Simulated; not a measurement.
WHBrCl5F: several calculations on one system

## 1. Relaxation

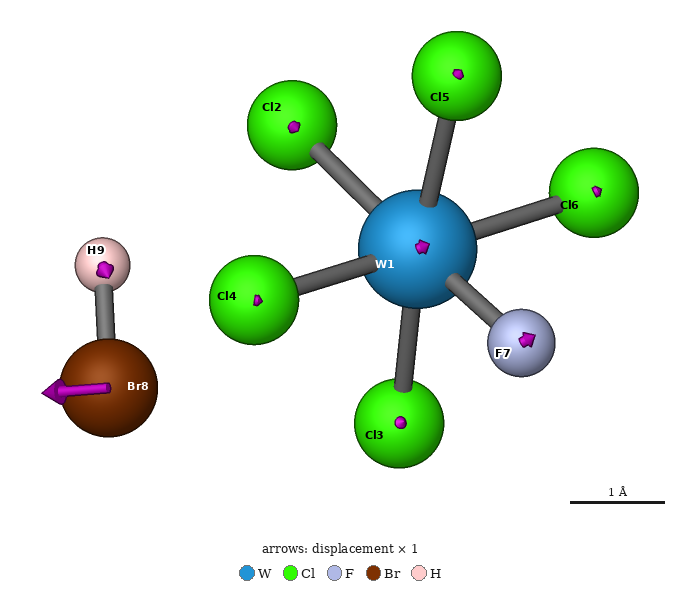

This is a relaxation of WHBrCl5F. The starting structure is drawn; purple arrows show the displacements, at their true length. The two geometries are superimposed by the best rigid fit.

A ball-and-stick model, seen at a tilt.

The run was meant to prepare an end point of a later path (reaction) calculation, from a guessed geometry; whether the relaxed structure still is that end point isn't judged here.

Level of theory: RKS PBE/def2-SVP. (no spin polarisation; force threshold 0.03 eV/Å; at most 50 steps)

Which element moves most?

Answer. Bromine: up to 0.84 Å, against 0.21 Å for hydrogen.

What happened in the run?

Answer. After 11 accepted moves (13 points after the start) the energy has fallen by 46.6 kJ/mol. Largest force component: 1.8 eV/Å at the start, 0.0073 eV/Å at the end. The line search rejected the trial steps at points 9, 12 of the run, counted from 0. The atom that moves furthest after the best rigid fit is Br8 (0.84 Å). Largest moves by element: Br 0.84 Å, H 0.21 Å, F 0.19 Å, W 0.15 Å, Cl 0.12 Å. Some distances before and after: Cl3–Br8 3.143 → 3.923 Å, Br8–H9 1.505 → 1.440 Å, W1–Cl2 2.371 → 2.327 Å, W1–Cl3 2.297 → 2.313 Å. Bond angles that change, for instance: Cl3–W1–Cl4 94.9° → 90.2°, Cl3–W1–Cl5 174.5° → 177.9°, Cl5–W1–Cl6 86.9° → 89.6°. Cost: 57 s on 4 threads of Arm Neoverse V2, with other jobs on the host, peak memory 0.33 GiB.

Limits of the set-up: the start holds two separate molecules, 2.6 Å apart at their closest, whose relative position is a soft coordinate and is computed without a dispersion correction.

## 2. Relaxation

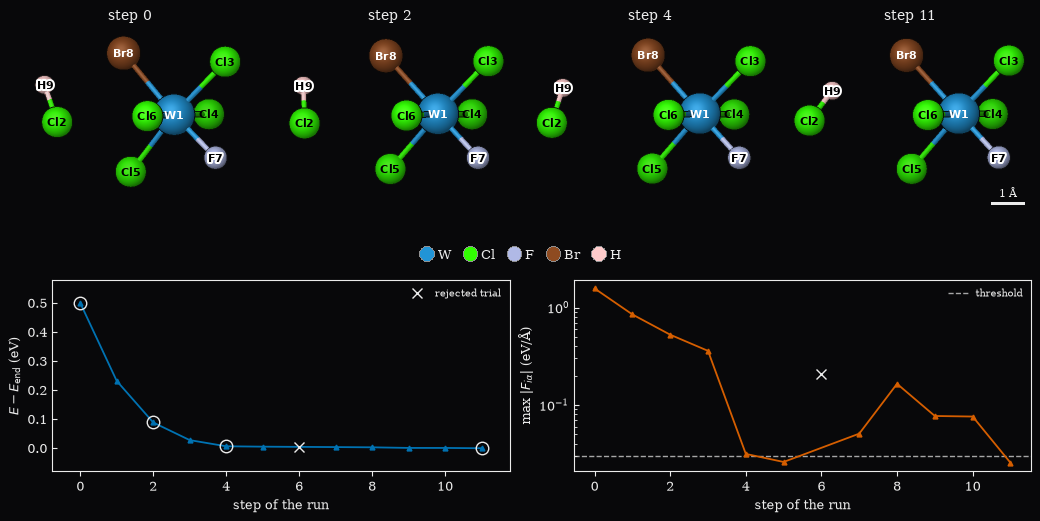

Frames of a relaxation of WHBrCl5F, marked on the history of the run. A ball-and-stick model, seen at a tilt.

The run was meant to prepare an end point of a later path (reaction) calculation, from a guessed geometry; whether the relaxed structure still is that end point isn't judged here.

Computed with RKS PBE/def2-SVP. (no spin polarisation; force threshold 0.03 eV/Å; at most 50 steps)

Question: Describe the path.

Answer: Over 10 accepted moves (11 points after the start) the energy falls by 0.500 eV. Largest force component: 1.6 eV/Å at the start, 0.026 eV/Å at the end. The line search rejected the trial step at point 6 of the run, counted from 0. The forces were under the threshold at step 5 (counted from 0), but the run went on from there. The largest move after the best rigid fit is that of Cl2, 0.85 Å. Largest moves by element: Cl 0.85 Å, H 0.30 Å, W 0.16 Å, Br 0.11 Å, F 0.10 Å. Some distances before and after: Cl2–Cl6 3.082 → 3.794 Å, Cl2–Cl5 3.079 → 3.782 Å, Cl2–Br8 3.289 → 3.907 Å, W1–Br8 2.544 → 2.483 Å. Among the angles between lasting bonds that change: Cl5–W1–Cl6 95.2° → 90.7°, F7–W1–Br8 175.3° → 179.8°, Cl5–W1–Br8 95.9° → 91.7°. Cost: 48 s on 4 threads of Arm Neoverse V2, on a shared host, peak memory 0.33 GiB. From step 0 to 2: Cl2 moves most (0.39 Å), energy −0.412 eV. From step 2 to 4: Cl2 moves most (0.39 Å), energy −0.082 eV. From step 4 to 11: H9 moves most (0.30 Å), energy −0.007 eV.

```tsv
step	E − E(0), eV	largest force component, eV/Å	note
0	0.0000	1.5684	
1	-0.2685	0.8490	
2	-0.4116	0.5261	
3	-0.4723	0.3593	
4	-0.4935	0.0315	
5	-0.4949	0.0260	
6	-0.4946	0.2077	rejected
7	-0.4963	0.0508	
8	-0.4971	0.1649	
9	-0.4992	0.0771	
10	-0.4993	0.0761	
11	-0.5003	0.0256
```

Limits of the set-up: the start holds two separate molecules, 2.8 Å apart at their closest, whose relative position is a soft coordinate and is computed without a dispersion correction.

## 3. Path

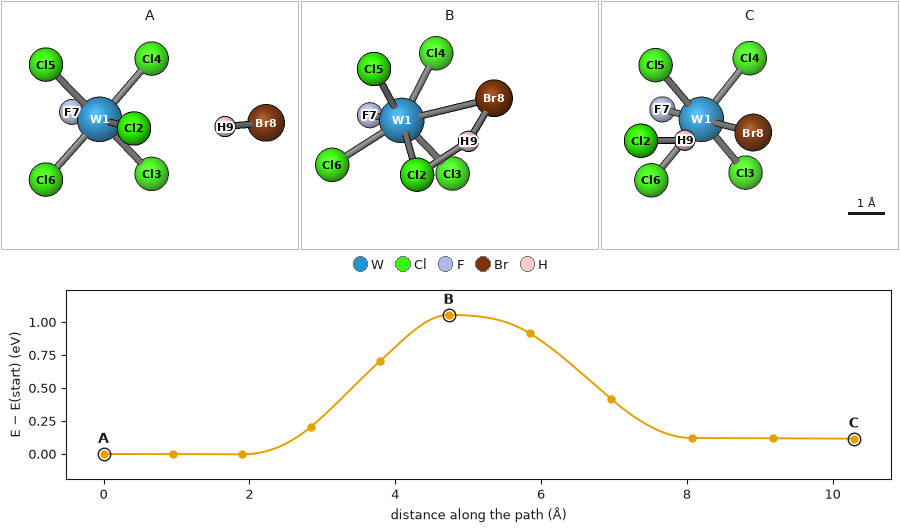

A nudged-elastic-band calculation for WHBrCl5F, made up at the start of WCl5F and HBr. Images are numbered from 0 (start) to 10 (end). Frames A to C are images 0, 5, 10. The picture is a ball-and-stick view, seen at a tilt.

The calculation used RKS PBE/def2-SVP. Set-up: 9 movable images; climbing image; force threshold 0.03 eV/Å; iteration limit 48; starting path through a guess of the saddle point.

### What happens along the path, and what is the barrier?

Breaking: Br8–H9 (1.44 → 1.57 at the top → 2.69 Å), W1–Cl2 (2.33 → 2.59 at the top → 4.62 Å). Forming: Cl2–H9 (2.61 → 1.73 at the top → 1.30 Å), W1–Br8 (4.76 → 3.05 at the top → 2.48 Å). The highest point, image 5, lies 1.06 eV above the start and 0.94 eV above the end; the end is at +0.12 eV relative to the start. The band is converged. At the top, the vibrational analysis gives one imaginary mode (90i cm⁻¹), as a transition state must have.

Limits of the set-up: the start holds two separate molecules, 2.6 Å apart at their closest, whose relative position is a soft coordinate and is computed without a dispersion correction.
